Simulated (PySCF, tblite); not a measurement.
# C6H13N: Lewis adducts, NMR shifts, part 3 of 4

tblite 0.8.0 and PySCF 2.14.0. Atoms count from 0. Earlier steps stand in the parts before.

### 16 Relaxing the molecule with GFN2-xTB

This step treats C₆H₁₄NO−, `CC(C)[N-]C(C)(C)O`.

Job settings and geometry (Å):

```
{"job": {"kind": "relax", "xc": "GFN2-xTB", "basis": "xTB"}, "charge": -1, "multiplicity": 1}
C      2.189600     0.137200     1.539000
C      1.170500    -0.018800     0.407900
C      1.735900    -0.635100    -0.848400
N     -0.024400     0.349800     0.608100
C     -1.035500     0.187900    -0.386600
C     -1.896700    -1.035100    -0.090500
C     -1.871400     1.468400    -0.450900
H      1.709600     0.636100     2.411800
H      3.040800     0.742600     1.208600
H      2.568600    -0.837900     1.858400
H      2.742500    -0.986700    -0.728400
H      1.096700    -1.481700    -1.192000
H      1.711800     0.121100    -1.646000
H     -0.580700     0.045300    -1.411600
H     -2.702800    -1.130800    -0.818200
H     -1.286600    -1.950700    -0.069700
H     -2.333100    -0.929400     0.921800
H     -1.249500     2.327600    -0.668800
H     -2.656600     1.395200    -1.202400
H     -2.343300     1.637400     0.544100
O      0.842200    -1.330400     0.974200
H      0.627600    -2.207900     1.324200
```

The program printed:

```text
step      E/eV     max force
  0    -733.51197    9.808
  1    -734.77979    8.288
  2    -735.58723    3.314
  3    -736.08087    1.851
  4    -736.23179    1.539
  5    -736.39911    1.524
  6    -736.63604    1.709
  7    -736.80173    1.685
  8    -736.98772    1.225
  9    -737.14328    0.891
 10    -737.19288    0.927
 11    -737.26686    0.798
 12    -737.31763    0.586
 13    -737.38774    0.633
 14    -737.45798    0.680
 15    -737.54373    0.748
 16    -737.59743    1.573
 17    -737.64700    1.488
 18    -737.70366    0.471
 19    -737.73676    0.449
 20    -737.75017    0.414
 21    -737.76112    0.273
 22    -737.77593    0.242
 23    -737.79169    0.291
 24    -737.80535    0.202
 25    -737.81589    0.223
 26    -737.82515    0.290
 27    -737.83514    0.220
 28    -737.84472    0.260
 29    -737.85187    0.234
 30    -737.85889    0.238
 31    -737.87014    0.271
 32    -737.88315    0.338
 33    -737.89625    0.312
 34    -737.90925    0.503
 35    -737.92071    0.407
 36    -737.93427    0.885
 37    -737.95130    0.578
 38    -737.96806    0.462
 39    -737.98173    0.420
 40    -738.00337    0.673
 41    -738.02125    0.221
 42    -738.01881    1.119
 43    -738.03507    0.201
 44    -738.04044    0.145
 45    -738.05487    0.251
 46    -738.05909    0.209
 47    -738.06499    0.152
 48    -738.06836    0.154
 49    -738.07238    0.116
 50    -738.07425    0.297
 51    -738.07546    0.220
 52    -738.07664    0.091
 53    -738.07738    0.110
 54    -738.07843    0.139
 55    -738.07954    0.124
 56    -738.08067    0.074
 57    -738.08159    0.058
 58    -738.08232    0.064
 59    -738.08297    0.061
 60    -738.08355    0.049
 61    -738.08400    0.040
 62    -738.08430    0.034
 63    -738.08455    0.039
 64    -738.08480    0.043
 65    -738.08504    0.051
 66    -738.08532    0.037
 67    -738.08566    0.045
 68    -738.08593    0.039
 69    -738.08625    0.040
 70    -738.08658    0.046
 71    -738.08690    0.056
 72    -738.08721    0.042
 73    -738.08754    0.042
 74    -738.08786    0.035
 75    -738.08811    0.049
 76    -738.08828    0.053
 77    -738.08844    0.048
 78    -738.08866    0.040
 79    -738.08891    0.035
 80    -738.08916    0.030
 81    -738.08935    0.026
 82    -738.08950    0.024
 83    -738.08965    0.027
 84    -738.08983    0.033
 85    -738.09002    0.030
 86    -738.09019    0.028
 87    -738.09037    0.032
 88    -738.09059    0.041
 89    -738.09084    0.049
 90    -738.09105    0.036
 91    -738.09116    0.022
 92    -738.09123    0.018
 93    -738.09130    0.018
 94    -738.09137    0.014
 95    -738.09143    0.013
 96    -738.09147    0.016
 97    -738.09151    0.016
 98    -738.09156    0.016
 99    -738.09163    0.016
100    -738.09173    0.023
101    -738.09187    0.031
102    -738.09208    0.033
103    -738.09232    0.034
104    -738.09253    0.030
105    -738.09268    0.024
106    -738.09278    0.021
107    -738.09290    0.023
108    -738.09306    0.026
109    -738.09324    0.025
110    -738.09343    0.028
111    -738.09363    0.030
112    -738.09385    0.026
113    -738.09408    0.026
114    -738.09425    0.028
115    -738.09435    0.023
116    -738.09445    0.022
117    -738.09456    0.020
118    -738.09467    0.022
119    -738.09477    0.027
120    -738.09486    0.032
121    -738.09497    0.028
122    -738.09507    0.019
123    -738.09516    0.021
124    -738.09527    0.028
125    -738.09542    0.042
126    -738.09564    0.049
127    -738.09586    0.042
128    -738.09600    0.026
129    -738.09606    0.015
130    -738.09610    0.010
131    -738.09614    0.012
132    -738.09617    0.015
133    -738.09621    0.016
134    -738.09626    0.017
135    -738.09631    0.014
136    -738.09636    0.012
137    -738.09639    0.010
138    -738.09640    0.008
```

The steps of the relaxation: (not every step is listed)

```csv
step,energy from step 0 (eV),largest force (eV/Å)
0,0.0000,9.8080
1,-1.2678,8.2877
2,-2.0753,3.3142
3,-2.5689,1.8508
4,-2.7198,1.5392
5,-2.8871,1.5237
6,-3.1241,1.7094
7,-3.2898,1.6850
8,-3.4757,1.2251
20,-4.2382,0.4141
32,-4.3712,0.3382
44,-4.5285,0.1453
56,-4.5687,0.0743
68,-4.5740,0.0391
80,-4.5772,0.0305
92,-4.5793,0.0184
104,-4.5806,0.0297
116,-4.5825,0.0224
128,-4.5840,0.0257
133,-4.5842,0.0160
134,-4.5843,0.0167
135,-4.5843,0.0142
136,-4.5844,0.0122
137,-4.5844,0.0100
138,-4.5844,0.0081
```

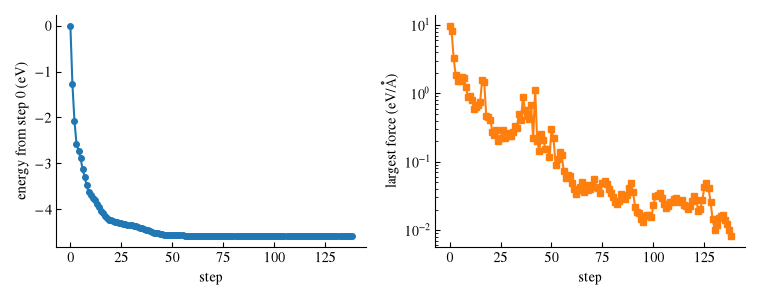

Energy and largest force along the relaxation.

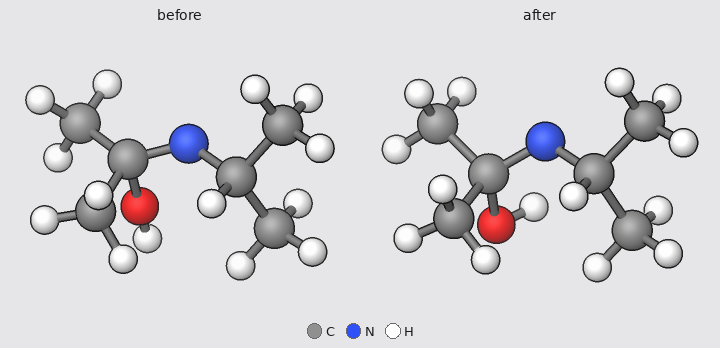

Before and after, at one scale.

Close pairs (by a distance rule), those that changed most:

| bond | before (Å) | after (Å) | change (Å) |
| --- | --- | --- | --- |
| C1–O20 | 1.466 | 1.582 | +0.116 |
| C1–N3 | 1.266 | 1.354 | +0.087 |
| C1–C2 | 1.509 | 1.555 | +0.046 |
| C4–C5 | 1.525 | 1.557 | +0.033 |
| C2–H11 | 1.115 | 1.086 | -0.029 |
| C0–H7 | 1.114 | 1.087 | -0.027 |
| C6–H19 | 1.114 | 1.088 | -0.026 |
| C5–H16 | 1.107 | 1.090 | -0.018 |

The end geometry stands in the next job.

### 17 Infrared spectrum with GFN2-xTB

Job settings and geometry (Å):

```
{"job": {"kind": "ir", "xc": "GFN2-xTB", "basis": "xTB"}, "charge": -1, "multiplicity": 1}
C      2.237894     0.178305     1.415999
C      1.127110    -0.403334     0.519944
C      1.755289    -0.801040    -0.846229
N      0.044838     0.408366     0.572743
C     -0.985293     0.258952    -0.393256
C     -1.859308    -1.019186    -0.225689
C     -1.907000     1.485454    -0.289523
H      1.802748     0.482594     2.364254
H      2.670978     1.054905     0.936381
H      3.016396    -0.562651     1.593254
H      2.636133    -1.416192    -0.675081
H      1.044609    -1.371425    -1.437592
H      2.036483     0.099528    -1.392026
H     -0.612951     0.230295    -1.455372
H     -2.620132    -1.087603    -1.008625
H     -1.222634    -1.898998    -0.270738
H     -2.353846    -0.999431     0.745122
H     -1.331564     2.390705    -0.468592
H     -2.724185     1.431234    -1.012575
H     -2.319802     1.540463     0.715227
O      0.872941    -1.833685     1.145734
H      0.146194    -1.662919     1.751061
```

The program printed:

```text
mode    cm-1     km/mol
  1      57.4      0.89
  2     114.4     11.26
  3     159.4      0.95
  4     175.7      1.55
  5     185.1      2.25
  6     206.5      3.38
  7     231.6     16.78
  8     258.6     14.49
  9     304.6      6.88
 10     322.4      7.18
 11     336.5     99.54
 12     367.7     48.50
 13     412.1      4.88
 14     428.8     47.14
 15     491.8     52.90
 16     527.7    197.07
 17     567.1     15.56
 18     788.0     27.96
 19     836.4     22.15
 20     890.9     16.26
 21     898.2      3.57
 22     917.3      8.18
 23     947.8      0.55
 24     963.9      0.62
 25    1034.5     19.69
 26    1048.4     26.58
 27    1074.0     92.45
 28    1095.9     44.31
 29    1126.1     29.41
 30    1162.3     23.52
 31    1185.2    180.42
 32    1291.2    349.63
 33    1318.1     65.25
 34    1339.7     20.69
 35    1351.1    151.14
 36    1360.8      3.54
 37    1364.7      2.11
 38    1381.8      6.84
 39    1485.9      1.55
 40    1491.2      2.03
 41    1492.9      4.75
 42    1502.3      2.44
 43    1503.5      7.04
 44    1512.5      1.61
 45    1515.7      0.38
 46    1521.9      0.84
 47    2497.6    300.24
 48    2922.7    111.35
 49    2949.3    200.10
 50    2983.9      6.96
 51    2986.2     64.21
 52    2993.0     71.51
 53    2993.8    124.29
 54    3002.8    130.96
 55    3015.9    102.72
 56    3024.6     41.91
 57    3030.1     80.40
 58    3033.9     23.89
 59    3036.0     54.06
 60    3600.5      4.77
ZPE 494.178  H(298)-E 525.819  G(298)-E 403.049 kJ/mol  S 411.77 J/(mol K)
```

Which atoms move in the most intense modes:

```
cm⁻¹  km/mol                       atoms
 528   197.1            C1 37 %, N3 21 %
1185   180.4   C1 24 %, C4 20 %, N3 18 %
1291   349.6  H13 47 %, C1 18 %, N3 13 %
1351   151.1  C1 30 %, H13 26 %, N3 17 %
2498   300.2                    H13 94 %
2949   200.1                    H18 90 %
2994   124.3           H16 66 %, H8 19 %
3003   131.0                    H10 82 %
```

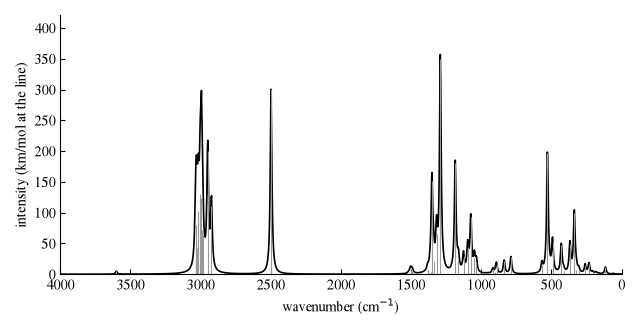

The infrared spectrum from these modes, unscaled. Lines are broadened to a width of 14 cm⁻¹ (Lorentzian).

### 18 Geometry optimisation at PBE0-D3(BJ)/ma-def2-SVP

This step treats C₆H₁₄NO−, `CC(C)[N-]C(C)(C)O`.

The job, as its differences from that of step 17:

```diff
@@ -1,2 +1,2 @@
-{"job": {"kind": "ir", "xc": "GFN2-xTB", "basis": "xTB"}, "charge": -1, "multiplicity": 1}
+{"job": {"xc": "PBE0", "basis": "ma-def2-SVP", "d3": "d3bj", "grid": 1, "kind": "geom"}, "charge": -1, "multiplicity": 1}
 C      2.237894     0.178305     1.415999
```

The program printed:

```text
step   0  E = -366.35746152  max force = 0.017107
step   1  E = -366.36103557  max force = 0.007713
step   2  E = -366.36115937  max force = 0.005799
step   3  E = -366.36145765  max force = 0.001091
step   4  E = -366.36148804  max force = 0.000441
step   5  E = -366.36149147  max force = 0.000250
optimisation converged
```

It took 1.9 min on 1 thread of Intel Xeon Platinum 8488C, shared host; peak memory 0.99 GiB.

The steps of the relaxation:

| step | energy from step 0 (eV) | largest force component (eV/Å) |
| --- | --- | --- |
| 0 | 0.0000 | 0.8797 |
| 1 | -0.0973 | 0.3966 |
| 2 | -0.1006 | 0.2982 |
| 3 | -0.1087 | 0.0561 |
| 4 | -0.1096 | 0.0227 |
| 5 | -0.1097 | 0.0129 |

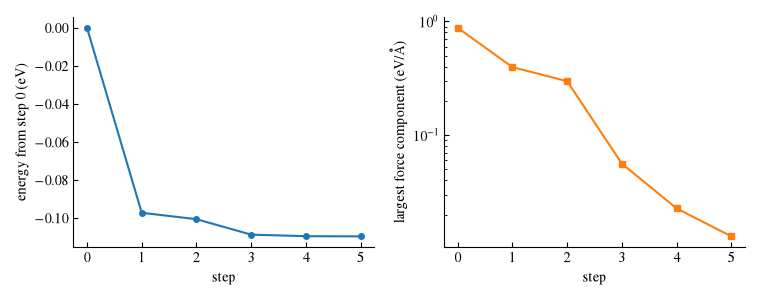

Energy and force, step by step.

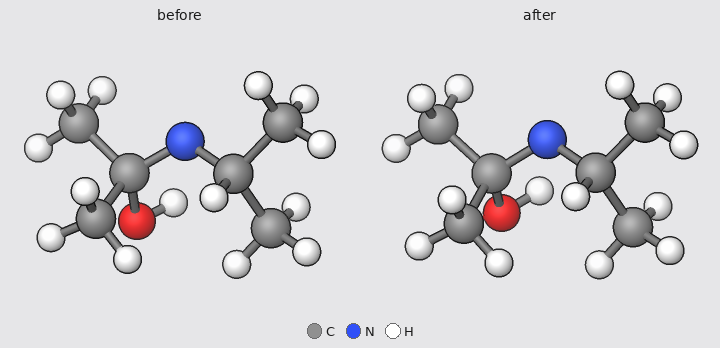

Before and after, at one scale.

Distances of close pairs at the start and the end, largest changes first:

```
  bond  before (Å)  after (Å)  change (Å)
C1–O20       1.582      1.505      -0.077
 C1–N3       1.354      1.393      +0.039
C6–H19       1.088      1.104      +0.016
C5–H16       1.090      1.106      +0.016
 C1–C2       1.555      1.540      -0.016
C2–H10       1.088      1.103      +0.015
C5–H14       1.094      1.108      +0.015
 C0–H9       1.089      1.104      +0.014
```

The next job starts from the end point, and lists it.

```
                         at the end point                value
  point group (found at 0.08 Å tolerance)                   C1
rotational constants (GHz, main isotopes)  3.134, 1.341, 1.207
```

### 19 Single point (C6H14NO−): wB97X-D3(BJ)/ma-def2-SVP

Geometry: PBE0-D3(BJ)/ma-def2-SVP.

Job settings and geometry (Å):

```
{"job": {"kind": "sp", "xc": "wB97X", "basis": "ma-def2-SVP", "d3": "d3bj", "grid": 2}, "charge": -1, "multiplicity": 1}
C      2.315670     0.192848     1.336091
C      1.144532    -0.438454     0.571291
C      1.646108    -0.928074    -0.799712
N      0.066133     0.442479     0.590461
C     -0.967311     0.276729    -0.372963
C     -1.834682    -0.995587    -0.223932
C     -1.884225     1.500452    -0.315472
H      1.936604     0.554220     2.304451
H      2.713362     1.059567     0.782870
H      3.125901    -0.535480     1.512822
H      2.515429    -1.595653    -0.679955
H      0.865419    -1.491891    -1.331036
H      1.942175    -0.068347    -1.423370
H     -0.581990     0.242210    -1.431069
H     -2.620881    -1.057331    -1.002845
H     -1.214909    -1.903044    -0.279023
H     -2.326008    -0.992179     0.766584
H     -1.297643     2.415283    -0.494475
H     -2.707162     1.446701    -1.051955
H     -2.318333     1.582368     0.696337
O      0.850133    -1.722003     1.299441
H      0.107970    -1.424800     1.842379
```

The program printed:

```text
coarse grid: 17344 points
cycle   1  E = -366.7399543808  dE =  8.751e-01  |g| = 8.232e-01  |ddm| = 5.363e+00
cycle   2  E = -366.7481015171  dE = -8.147e-03  |g| = 8.795e-01  |ddm| = 5.220e+00
cycle   3  E = -366.9033520016  dE = -1.553e-01  |g| = 6.080e-02  |ddm| = 3.350e+00
cycle   4  E = -366.9042571036  dE = -9.051e-04  |g| = 2.723e-02  |ddm| = 1.793e-01
cycle   5  E = -366.9044645705  dE = -2.075e-04  |g| = 6.447e-03  |ddm| = 1.156e-01
cycle   6  E = -366.9044784626  dE = -1.389e-05  |g| = 3.187e-03  |ddm| = 4.488e-02
cycle   7  E = -366.9044815066  dE = -3.044e-06  |g| = 9.734e-04  |ddm| = 2.029e-02
final grid: 164656 points
cycle   8  E = -366.9545206189  dE = -3.572e-05  |g| = 6.299e-03  |ddm| = 6.556e-02
cycle   9  E = -366.9545191595  dE =  1.459e-06  |g| = 7.287e-03  |ddm| = 2.114e-02
cycle  10  E = -366.9545289541  dE = -9.795e-06  |g| = 4.697e-04  |ddm| = 9.557e-03
cycle  11  E = -366.9545290097  dE = -5.553e-08  |g| = 2.782e-04  |ddm| = 3.533e-03
cycle  12  E = -366.9545290308  dE = -2.115e-08  |g| = 5.804e-05  |ddm| = 1.988e-03
cycle  13  E = -366.9545290323  dE = -1.437e-09  |g| = 2.688e-05  |ddm| = 9.074e-04
converged SCF energy = -366.9545290323
```

Run time: 19 s. Hardware: 1 thread of Intel Xeon Platinum 8488C, shared host; peak memory 1.1 GiB.

### 20 Single point (HO−): wB97X-D3(BJ)/ma-def2-SVP

Geometry: PBE0-D3(BJ)/ma-def2-SVP.

Job settings and geometry (Å):

```
{"job": {"kind": "sp", "xc": "wB97X", "basis": "ma-def2-SVP", "d3": "d3bj", "grid": 2}, "charge": -1, "multiplicity": 1}
O     -0.080164    -0.301277     0.352455
H      0.085667     0.303806    -0.380751
```

The program printed:

```text
coarse grid: 1712 points
cycle   1  E = -75.5425935333  dE = -1.009e-01  |g| = 9.149e-01  |ddm| = 1.070e+00
cycle   2  E = -75.3312704215  dE =  2.113e-01  |g| = 1.411e+00  |ddm| = 1.736e+00
cycle   3  E = -75.7345511036  dE = -4.033e-01  |g| = 2.910e-02  |ddm| = 9.814e-01
cycle   4  E = -75.7347976629  dE = -2.466e-04  |g| = 1.403e-02  |ddm| = 4.587e-02
cycle   5  E = -75.7348302248  dE = -3.256e-05  |g| = 4.963e-03  |ddm| = 1.266e-02
cycle   6  E = -75.7348352005  dE = -4.976e-06  |g| = 3.053e-04  |ddm| = 5.873e-03
final grid: 16584 points
cycle   7  E = -75.7537359128  dE = -3.741e-06  |g| = 4.702e-03  |ddm| = 8.203e-03
cycle   8  E = -75.7537326068  dE =  3.306e-06  |g| = 6.459e-03  |ddm| = 6.828e-03
cycle   9  E = -75.7537403388  dE = -7.732e-06  |g| = 1.357e-04  |ddm| = 3.830e-03
cycle  10  E = -75.7537403455  dE = -6.689e-09  |g| = 1.566e-05  |ddm| = 1.917e-04
converged SCF energy = -75.7537403455
```

Run time: 0.12 s. Hardware: 1 thread of Intel Xeon Platinum 8488C, shared host.

### 21 Single point (C₆H₁₄NO−): wB97X-D3(BJ)/ma-def2-SVP in acetonitrile

Geometry: PBE0-D3(BJ)/ma-def2-SVP.

Job settings and geometry (Å):

```
{"job": {"kind": "sp", "xc": "wB97X", "basis": "ma-def2-SVP", "d3": "d3bj", "grid": 2, "solvent": "acetonitrile"}, "charge": -1, "multiplicity": 1}
C      2.315670     0.192848     1.336091
C      1.144532    -0.438454     0.571291
C      1.646108    -0.928074    -0.799712
N      0.066133     0.442479     0.590461
C     -0.967311     0.276729    -0.372963
C     -1.834682    -0.995587    -0.223932
C     -1.884225     1.500452    -0.315472
H      1.936604     0.554220     2.304451
H      2.713362     1.059567     0.782870
H      3.125901    -0.535480     1.512822
H      2.515429    -1.595653    -0.679955
H      0.865419    -1.491891    -1.331036
H      1.942175    -0.068347    -1.423370
H     -0.581990     0.242210    -1.431069
H     -2.620881    -1.057331    -1.002845
H     -1.214909    -1.903044    -0.279023
H     -2.326008    -0.992179     0.766584
H     -1.297643     2.415283    -0.494475
H     -2.707162     1.446701    -1.051955
H     -2.318333     1.582368     0.696337
O      0.850133    -1.722003     1.299441
H      0.107970    -1.424800     1.842379
```

The program printed:

```text
final grid: 164656 points
cycle   1  E = -367.0447250894  dE = -4.171e-03  |g| = 4.251e-02  |ddm| = 1.251e+00
cycle   2  E = -367.0451685131  dE = -4.434e-04  |g| = 3.780e-02  |ddm| = 3.312e-01
cycle   3  E = -367.0455144500  dE = -3.459e-04  |g| = 6.963e-03  |ddm| = 9.275e-02
cycle   4  E = -367.0455537998  dE = -3.935e-05  |g| = 4.207e-03  |ddm| = 6.608e-02
cycle   5  E = -367.0455616930  dE = -7.893e-06  |g| = 1.085e-03  |ddm| = 2.491e-02
cycle   6  E = -367.0455622600  dE = -5.670e-07  |g| = 4.779e-04  |ddm| = 7.977e-03
cycle   7  E = -367.0455623640  dE = -1.039e-07  |g| = 1.461e-04  |ddm| = 4.730e-03
cycle   8  E = -367.0455623822  dE = -1.823e-08  |g| = 3.523e-05  |ddm| = 2.802e-03
cycle   9  E = -367.0455623832  dE = -1.052e-09  |g| = 1.603e-05  |ddm| = 4.447e-04
converged SCF energy = -367.0455623832
```

Wall time 21 s (1 thread of Intel Xeon Platinum 8488C, shared host); peak memory 1.3 GiB.

### 22 Single point (HO−): wB97X-D3(BJ)/ma-def2-SVP in acetonitrile

Geometry: PBE0-D3(BJ)/ma-def2-SVP.

Job settings and geometry (Å):

```
{"job": {"kind": "sp", "xc": "wB97X", "basis": "ma-def2-SVP", "d3": "d3bj", "grid": 2, "solvent": "acetonitrile"}, "charge": -1, "multiplicity": 1}
O     -0.080164    -0.301277     0.352455
H      0.085667     0.303806    -0.380751
```

The program printed:

```text
final grid: 16584 points
cycle   1  E = -75.8901621188  dE = -1.438e-03  |g| = 4.564e-02  |ddm| = 1.686e-01
cycle   2  E = -75.8900723815  dE =  8.974e-05  |g| = 5.264e-02  |ddm| = 5.902e-02
cycle   3  E = -75.8905987533  dE = -5.264e-04  |g| = 4.611e-03  |ddm| = 3.386e-02
cycle   4  E = -75.8906103959  dE = -1.164e-05  |g| = 7.455e-04  |ddm| = 1.426e-02
cycle   5  E = -75.8906108423  dE = -4.464e-07  |g| = 2.258e-04  |ddm| = 2.548e-03
cycle   6  E = -75.8906108602  dE = -1.795e-08  |g| = 1.186e-05  |ddm| = 4.541e-04
cycle   7  E = -75.8906108604  dE = -1.348e-10  |g| = 1.385e-06  |ddm| = 1.084e-04
converged SCF energy = -75.8906108604
```

Wall time 0.13 s (1 thread of Intel Xeon Platinum 8488C, shared host).

### 23 Lewis adducts: wB97X-D3(BJ)/ma-def2-SVP

This step combines the energies above: geometries from PBE0-D3(BJ)/ma-def2-SVP, zero-point and thermal terms from GFN2-xTB.

Job settings and geometry (Å):

```
{"job": {"kind": "la", "atoms": [1], "partners": ["H-", "OH-"], "geom": {"xc": "PBE0", "basis": "ma-def2-SVP", "d3": "d3bj", "grid": 1}, "level": {"xc": "wB97X", "basis": "ma-def2-SVP", "d3": "d3bj", "solvents": ["acetonitrile"]}}, "charge": 0, "multiplicity": 1}
C      2.173321     0.143324     1.544327
C      1.181195    -0.027424     0.430912
C      1.718499    -0.627491    -0.851608
N     -0.021950     0.335201     0.628654
C     -1.032274     0.191771    -0.397923
C     -1.885746    -1.033343    -0.081712
C     -1.871832     1.462587    -0.439909
H      1.698103     0.627050     2.406728
H      3.031796     0.749481     1.209799
H      2.577976    -0.835243     1.853048
H      2.749417    -0.982701    -0.721484
H      1.105193    -1.474991    -1.191889
H      1.722927     0.118729    -1.662627
H     -0.588124     0.047187    -1.402742
H     -2.695349    -1.147736    -0.818749
H     -1.280225    -1.952596    -0.090700
H     -2.334318    -0.935538     0.918823
H     -1.245980     2.339068    -0.665269
H     -2.654549     1.389383    -1.210837
H     -2.352660     1.634561     0.535231
```

Output (the driver's rows laid out field by field):

```text
Lewis adducts, wB97X-D3(BJ)/ma-def2-SVP // PBE0-D3(BJ)/ma-def2-SVP

row 1
  formula                 C6H14N
  charge                  -1
  multiplicity            1
  smiles                  CC(C)[N-]C(C)C
  kept                    yes
  pieces                  1
  point_group             C2
  partner                 H-
  start_atom              1
  bound_to                1 C 1.134
  nearest                 1 C 1.134
  parent_bonds_kept       yes
  electronic              110.0
  enthalpy                101.25
  free_energy             67.98
  solution                acetonitrile 0.4
  partner_charge          0.013

row 2
  formula                 C6H14NO
  charge                  -1
  multiplicity            1
  smiles                  CC(C)[N-]C(C)(C)O
  kept                    yes
  pieces                  1
  point_group             C1
  partner                 OH-
  start_atom              1
  bound_to                1 C 1.505
  nearest                 1 C 1.505
  parent_bonds_kept       yes
  electronic              86.75
  enthalpy                84.63
  free_energy             39.82
  solution                acetonitrile -55.44
  partner_charge          -0.369
```

It took 6.1 min on 1 thread of Intel Xeon Platinum 8488C, shared host.

Some single points behind these values are not shown above.

Energy given off on binding (kJ/mol, gas phase, 298 K for the thermal columns):

```csv
partner,nearest atom,electronic,enthalpy,free energy
H-,"C1, 1.13 Å",110.0,101.2,68.0
OH-,"C1, 1.50 Å",86.8,84.6,39.8
```

Enthalpies in a continuum (kJ/mol, same sign): acetonitrile: H- 0.4, OH- -55.4.

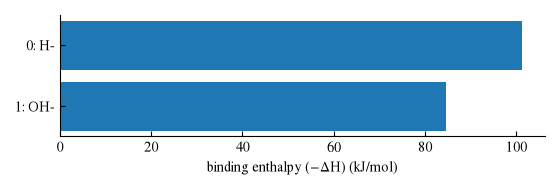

Energy given off on binding, as enthalpies.

[end of part 3 of 4]
